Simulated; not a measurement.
Geometry relaxation, with input and output: Li16C (part 2 of 2)

Continued. System: Li16C (defect cell, 17 atoms in the cell). Method: DFT PBE, scalar-relativistic, plane waves, PAW, no spin polarisation; cutoff 420 eV, 3×3×3 k-mesh, Gaussian smearing of 0.1 eV. It belongs to a series of runs on one base structure; here: end point B relaxed.

Geometry of the input (Å; fractional positions):
```
6.9800  0.0000  0.0000
0.0000  6.9800  0.0000
0.0000  0.0000  6.9800
Li 0.0000  0.0000  0.0000
Li 0.5000  0.0000  0.0000
Li 0.0000  0.5000  0.0000
Li 0.0000  0.0000  0.5000
Li 0.2500  0.2500  0.2500
Li 0.5000  0.5000  0.0000
Li 0.5000  0.0000  0.5000
Li 0.7500  0.2500  0.2500
Li 0.0000  0.5000  0.5000
Li 0.2500  0.7500  0.2500
Li 0.2500  0.2500  0.7500
Li 0.5000  0.5000  0.5000
Li 0.7500  0.7500  0.2500
Li 0.7500  0.2500  0.7500
Li 0.2500  0.7500  0.7500
Li 0.7500  0.7500  0.7500
C  0.0023  0.2463  0.8733
```

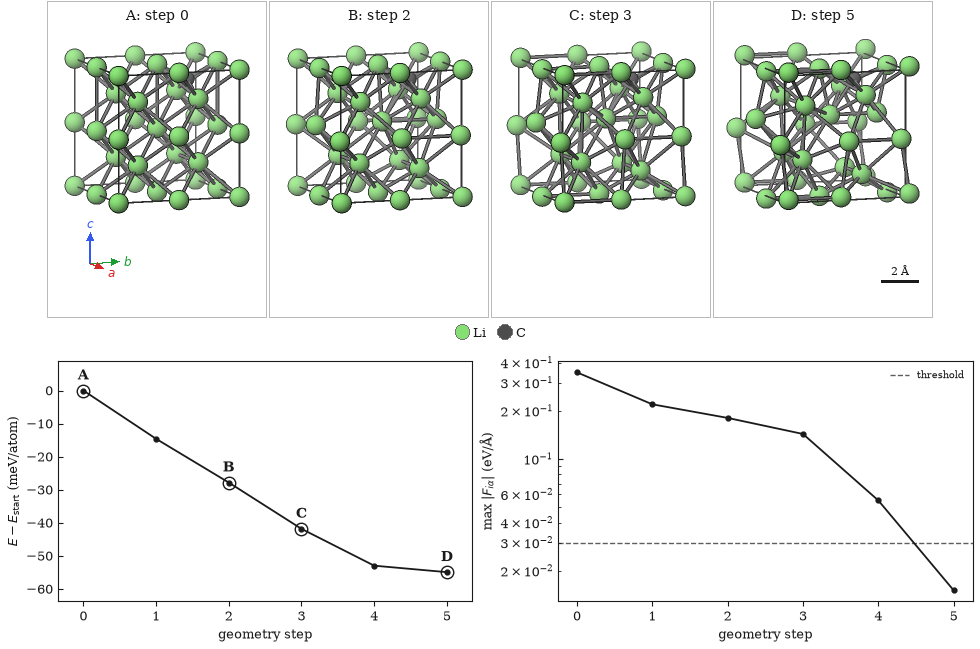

**Figure 1.** Frames of the relaxation (ball-and-stick view of the cell of the calculation (origin shifted), seen slightly off an axis) above the curves, on which the letters mark them (the first geometry is step 0 here and step 1 in the log).

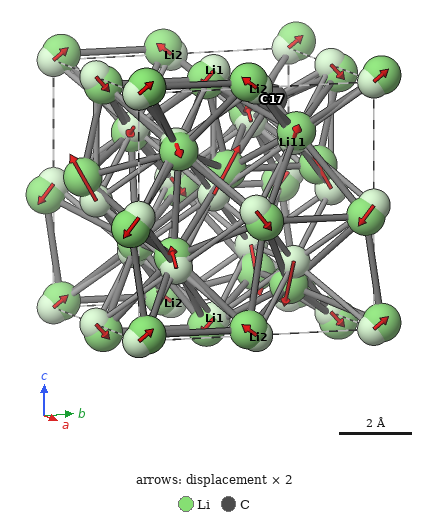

**Figure 2.** Start (faint) and end (solid) with the displacements as red arrows, magnified 2 times (ball-and-stick view of the cell of the calculation (origin shifted), seen slightly off an axis). The largest moves, 0.80 Å, are those of Li4, Li5 and Li9. By element the largest moves are Li 0.80 Å, C 0.03 Å. The cell doesn't change. Distances before and after: Li1–Li4 3.490 → 2.636 Å, Li8–C17 3.165 → 2.360 Å, Li5–C17 3.147 → 2.354 Å, Li4–Li9 3.490 → 2.698 Å. New near contacts form: Li1–Li4 (3.49 → 2.64 Å), Li3–Li9 (3.49 → 2.64 Å), Li4–C17 (3.12 → 2.35 Å), Li4–Li9 (3.49 → 2.70 Å). Among the angles that change: Li1–C17–Li3 126.2° → 143.6°, Li11–C17–Li14 127.5° → 143.8°, Li1–C17–Li11 102.9° → 95.6°. Over 5 geometry steps the energy falls by 54.9 meV per atom. Largest force component: 0.35 eV/Å at the start, 0.015 eV/Å at the end. (Atoms are counted from 1 in the order of the input.)

```
SCF converged after 6 iterations
Free energy (F): -3524.140755 eV
Harris-Foulkes:  -3524.140755 eV  (|F-HF|=2.25e-8)
Internal energy: -3524.087761 eV  (E = F + TS)
E sigma→0 (E₀):  -3524.114258 eV
Entropy (-TS):   -0.052994 eV (-3.117 meV/atom)
Fermi energy:    0.817311 eV
--- Per-component energies (eV) ---
  E_band       = -1473.508522
  E_kinetic    = 422.942703
  E_local      = -2467.274754  (includes V_loc(G=0)·N_el)
  E_nonlocal   = -505.054366
  E_hartree    = 774.862061
  E_xc         = -208.476334
  E_vxc        = -266.007355  (∫ρ·V_xc dr)
  E_paw        = -434.472870  (= ΣΔE_a)
  E_vpaw       = -207.835702  (= ΣTr[D̂ρ^β])
  E_aug_tail   = 0.000134  (compensation charges beyond the density's cutoff)
  E_ewald      = -1106.614335
  E_smearing   = -0.052994  (= −TS)
  E_closure    = -0.000000  (closes the sum)
  Σ components = -3524.140755   (vs F -3524.140755, Δ=0.00e0)
--- Forces (eV/Å), atoms counted from 1 ---
  atom   1  Li     0.00012635     0.00340837     0.00000171
  atom   2  Li    -0.00204700    -0.00596628     0.00944626
  atom   3  Li     0.00021584    -0.00110618    -0.00347556
  atom   4  Li     0.00038737     0.00830746     0.00271833
  atom   5  Li    -0.01155585     0.00035418    -0.00641546
  atom   6  Li    -0.00209775     0.00452250     0.00935120
  atom   7  Li     0.00091782    -0.00438141    -0.00367064
  atom   8  Li     0.01507454     0.00038119    -0.01044420
  atom   9  Li     0.00040383    -0.01196716     0.00842295
  atom  10  Li     0.00761525    -0.00137271     0.00313742
  atom  11  Li    -0.00638204     0.00014456     0.00102370
  atom  12  Li     0.00091226     0.00396899    -0.00452192
  atom  13  Li    -0.00741834    -0.00137989     0.00378203
  atom  14  Li     0.00443818     0.00001951     0.00360622
  atom  15  Li     0.00341507     0.00334557    -0.00845617
  atom  16  Li    -0.00269599     0.00341050    -0.00836678
  atom  17  C     -0.00130796    -0.00169178     0.00385295
  max |Σ_I F_I| component: 7.97e-6 eV/Å
--- Relaxed structure (6 steps of the walk, 6 accepted, 0 SCFs on fresh bases) ---
  F+E_penalty+E_count = -3524.14075457 eV   max|allowed force component| = 1.507e-2 eV/Å
  atoms:
    - { symbol: Li, position: [-8.030633970250548e-5, -0.030612875614025283, -0.03347736137325008] }
    - { symbol: Li, position: [0.5005736303848102, -0.032730752118151164, 0.02418636853849548] }
    - { symbol: Li, position: [-9.564055652528641e-5, 0.5299969915450247, -0.03291175493829077] }
    - { symbol: Li, position: [0.0002492045045680268, 0.056682304401574714, 0.5991530317543275] }
    - { symbol: Li, position: [0.19349997398355004, 0.24960627445432665, 0.15093547655838016] }
    - { symbol: Li, position: [0.5005813839647559, 0.5325096887056582, 0.024959050305791108] }
    - { symbol: Li, position: [0.4998547472236935, 0.033787085771802644, 0.45854370175351405] }
    - { symbol: Li, position: [0.806396119735058, 0.24959242341358018, 0.15162125239723104] }
    - { symbol: Li, position: [0.0002527267599251365, 0.44323237402456594, 0.5983303872208688] }
    - { symbol: Li, position: [0.2156250779181425, 0.7502391177845412, 0.29134789916330023] }
    - { symbol: Li, position: [0.28087217161392, 0.2501016177408705, 0.7831043724993184] }
    - { symbol: Li, position: [0.4998574419252445, 0.46564639884974146, 0.4581790847732112] }
    - { symbol: Li, position: [0.7846856833175617, 0.7502447818949569, 0.2915266330200048] }
    - { symbol: Li, position: [0.7197095421702735, 0.25011251523710226, 0.7828027294571336] }
    - { symbol: Li, position: [0.28270479858123404, 0.7490042839668758, 0.725457431345248] }
    - { symbol: Li, position: [0.7173957754528983, 0.7490053566219089, 0.7249515031703325] }
    - { symbol: C, position: [0.0002392093605925274, 0.24983894331964623, 0.8745446243543837] }
```

## Trajectory as extended XYZ (Å, eV, eV/Å), 6 frames, from step=1 to step=6
```
17
Lattice="6.9800 0.0000 0.0000 0.0000 6.9800 0.0000 0.0000 0.0000 6.9800" Properties=species:S:1:pos:R:3:forces:R:3 step=1 energy=-3523.20700
Li    0.0000    0.0000    0.0000   -0.0019  -0.1916   0.1034
Li    3.4900    0.0000    0.0000   -0.0043  -0.0194  -0.0055
Li    0.0000    3.4900    0.0000   -0.0001  -0.0110   0.0020
Li    0.0000    0.0000    3.4900    0.0022   0.1056   0.3474
Li    1.7450    1.7450    1.7450   -0.0967  -0.0033  -0.3364
Li    3.4900    3.4900    0.0000   -0.0041   0.0255  -0.0042
Li    3.4900    0.0000    3.4900    0.0010  -0.0375  -0.0639
Li    5.2350    1.7450    1.7450    0.0961  -0.0033  -0.3272
Li    0.0000    3.4900    3.4900    0.0022  -0.1045   0.3320
Li    1.7450    5.2350    1.7450    0.0378  -0.0017   0.0631
Li    1.7450    1.7450    5.2350    0.2095   0.0033  -0.1089
Li    3.4900    3.4900    3.4900    0.0011   0.0385  -0.0627
Li    5.2350    5.2350    1.7450   -0.0384  -0.0017   0.0624
Li    5.2350    1.7450    5.2350   -0.0761   0.0015  -0.0433
Li    1.7450    5.2350    5.2350    0.0210   0.0070   0.0053
Li    5.2350    5.2350    5.2350   -0.0248   0.0068   0.0046
C     0.0162    1.7189    6.0953   -0.1244   0.1859   0.0318
17
Lattice="6.9800 0.0000 0.0000 0.0000 6.9800 0.0000 0.0000 0.0000 6.9800" Properties=species:S:1:pos:R:3:forces:R:3 step=2 energy=-3523.45528
Li   -0.0011   -0.0185    0.0048    0.0002  -0.1577   0.0020
Li    3.4876   -0.0215   -0.0138   -0.0008  -0.0394   0.0029
Li   -0.0010    3.4961   -0.0024    0.0011   0.0571  -0.0491
Li    0.0014    0.0585    3.6760    0.0014   0.1486   0.2193
Li    1.6909    1.7427    1.5642   -0.1379  -0.0021  -0.2079
Li    3.4878    3.5157   -0.0133   -0.0007   0.0426   0.0042
Li    3.4909    0.0017    3.4326    0.0006   0.0448  -0.0454
Li    5.2888    1.7427    1.5692    0.1330  -0.0020  -0.2006
Li    0.0015    3.4321    3.6678    0.0013  -0.1404   0.2070
Li    1.7423    5.2335    1.8018   -0.0477  -0.0010   0.0437
Li    1.7667    1.7469    5.2288    0.1682  -0.0003  -0.0019
Li    3.4910    3.4895    3.4335    0.0006  -0.0451  -0.0424
Li    5.2370    5.2334    1.8013    0.0478  -0.0010   0.0419
Li    5.2207    1.7467    5.2332   -0.1015  -0.0013   0.0309
Li    1.7673    5.2389    5.2490    0.0392   0.0013  -0.0029
Li    5.2101    5.2387    5.2487   -0.0411   0.0012  -0.0037
C     0.0144    1.7218    6.0939   -0.0636   0.0945   0.0021
17
Lattice="6.9800 0.0000 0.0000 0.0000 6.9800 0.0000 0.0000 0.0000 6.9800" Properties=species:S:1:pos:R:3:forces:R:3 step=3 energy=-3523.68008
Li   -0.0018   -0.0617   -0.0258    0.0012  -0.0931  -0.0955
Li    3.4871   -0.0584   -0.0038    0.0005  -0.0406   0.0373
Li   -0.0015    3.5288   -0.0410    0.0013   0.0844  -0.0951
Li    0.0025    0.1705    3.8357    0.0002   0.1244   0.1803
Li    1.5861    1.7411    1.4121   -0.1155  -0.0002  -0.1679
Li    3.4873    3.5548   -0.0020    0.0005   0.0412   0.0389
Li    3.4915    0.0470    3.3808    0.0008   0.0681  -0.0530
Li    5.3900    1.7411    1.4225    0.1122  -0.0001  -0.1613
Li    0.0025    3.3260    3.8186    0.0001  -0.1191   0.1693
Li    1.6935    5.2325    1.8524   -0.0724  -0.0014   0.0505
Li    1.8143    1.7479    5.2575    0.1004  -0.0019   0.1013
Li    3.4916    3.4439    3.3838    0.0009  -0.0683  -0.0514
Li    5.2860    5.2325    1.8506    0.0725  -0.0014   0.0494
Li    5.1795    1.7475    5.2668   -0.0934  -0.0021   0.1014
Li    1.8036    5.2398    5.2392    0.0383  -0.0007  -0.0369
Li    5.1725    5.2395    5.2381   -0.0386  -0.0007  -0.0379
C     0.0115    1.7261    6.0900   -0.0089   0.0114  -0.0293
17
Lattice="6.9800 0.0000 0.0000 0.0000 6.9800 0.0000 0.0000 0.0000 6.9800" Properties=species:S:1:pos:R:3:forces:R:3 step=4 energy=-3523.91808
Li   -0.0013   -0.1130   -0.1051   -0.0001  -0.0837  -0.0970
Li    3.4875   -0.1042    0.0355    0.0012  -0.0500   0.0580
Li   -0.0009    3.5801   -0.1173   -0.0002   0.0850  -0.0957
Li    0.0027    0.2829    3.9950    0.0006   0.0893   0.1431
Li    1.4800    1.7408    1.2618   -0.0816  -0.0008  -0.1372
Li    3.4878    3.6008    0.0386    0.0011   0.0485   0.0588
Li    3.4918    0.1099    3.3255    0.0000   0.0650  -0.0509
Li    5.4941    1.7409    1.2774    0.0811  -0.0007  -0.1346
Li    0.0026    3.2167    3.9696    0.0005  -0.0905   0.1414
Li    1.6261    5.2320    1.9059   -0.0688  -0.0001   0.0477
Li    1.8728    1.7470    5.3349    0.0891   0.0000   0.1080
Li    3.4919    3.3804    3.3299    0.0000  -0.0651  -0.0510
Li    5.3537    5.2319    1.9032    0.0688  -0.0002   0.0477
Li    5.1211    1.7466    5.3423   -0.0891   0.0001   0.1072
Li    1.8472    5.2391    5.2005    0.0462  -0.0016  -0.0565
Li    5.1288    5.2388    5.1986   -0.0453  -0.0015  -0.0571
C     0.0101    1.7283    6.0788   -0.0036   0.0064  -0.0318
17
Lattice="6.9800 0.0000 0.0000 0.0000 6.9800 0.0000 0.0000 0.0000 6.9800" Properties=species:S:1:pos:R:3:forces:R:3 step=5 energy=-3524.10741
Li   -0.0017   -0.1829   -0.2078    0.0005  -0.0175  -0.0150
Li    3.4888   -0.1743    0.1086    0.0011  -0.0504   0.0499
Li   -0.0014    3.6535   -0.2174    0.0005   0.0315  -0.0104
Li    0.0034    0.3814    4.1614   -0.0008   0.0251   0.0119
Li    1.3892    1.7398    1.0994   -0.0414   0.0015  -0.0480
Li    3.4890    3.6686    0.1129    0.0010   0.0476   0.0498
Li    3.4915    0.1844    3.2639   -0.0002   0.0304  -0.0413
Li    5.5852    1.7400    1.1179    0.0449   0.0013  -0.0547
Li    0.0032    3.1152    4.1349   -0.0007  -0.0370   0.0336
Li    1.5475    5.2322    1.9647   -0.0307   0.0003   0.0401
Li    1.9528    1.7475    5.4418    0.0021  -0.0016   0.0155
Li    3.4916    3.3058    3.2674   -0.0002  -0.0304  -0.0416
Li    5.4323    5.2322    1.9628    0.0307   0.0003   0.0403
Li    5.0399    1.7472    5.4480   -0.0096  -0.0016   0.0128
Li    1.9117    5.2374    5.1293    0.0454  -0.0019  -0.0485
Li    5.0658    5.2372    5.1265   -0.0440  -0.0018  -0.0490
C     0.0074    1.7338    6.0609    0.0014   0.0041   0.0550
17
Lattice="6.9800 0.0000 0.0000 0.0000 6.9800 0.0000 0.0000 0.0000 6.9800" Properties=species:S:1:pos:R:3:forces:R:3 step=6 energy=-3524.14075
Li   -0.0006   -0.2137   -0.2337    0.0001   0.0034   0.0000
Li    3.4940   -0.2285    0.1688   -0.0020  -0.0060   0.0094
Li   -0.0007    3.6994   -0.2297    0.0002  -0.0011  -0.0035
Li    0.0017    0.3956    4.1821    0.0004   0.0083   0.0027
Li    1.3506    1.7423    1.0535   -0.0116   0.0004  -0.0064
Li    3.4941    3.7169    0.1742   -0.0021   0.0045   0.0094
Li    3.4890    0.2358    3.2006    0.0009  -0.0044  -0.0037
Li    5.6286    1.7422    1.0583    0.0151   0.0004  -0.0104
Li    0.0018    3.0938    4.1763    0.0004  -0.0120   0.0084
Li    1.5051    5.2367    2.0336    0.0076  -0.0014   0.0031
Li    1.9605    1.7457    5.4661   -0.0064   0.0001   0.0010
Li    3.4890    3.2502    3.1981    0.0009   0.0040  -0.0045
Li    5.4771    5.2367    2.0349   -0.0074  -0.0014   0.0038
Li    5.0236    1.7458    5.4640    0.0044   0.0000   0.0036
Li    1.9733    5.2280    5.0637    0.0034   0.0033  -0.0085
Li    5.0074    5.2281    5.0602   -0.0027   0.0034  -0.0084
C     0.0017    1.7439    6.1043   -0.0013  -0.0017   0.0039
```

Cost: the PBE relaxation behind this (17 atoms in its input) needed 29 s (wall time) on 2 threads of AMD EPYC 7B13 (Zen 3), with a peak memory of 0.63 GiB. Command: `dft run input.yaml --threads 2 --pin off --max-ram 5120MiB --backend cpu --events-out ev --progress --plain --runs-dir out`. The host was shared, and the program was a development build.
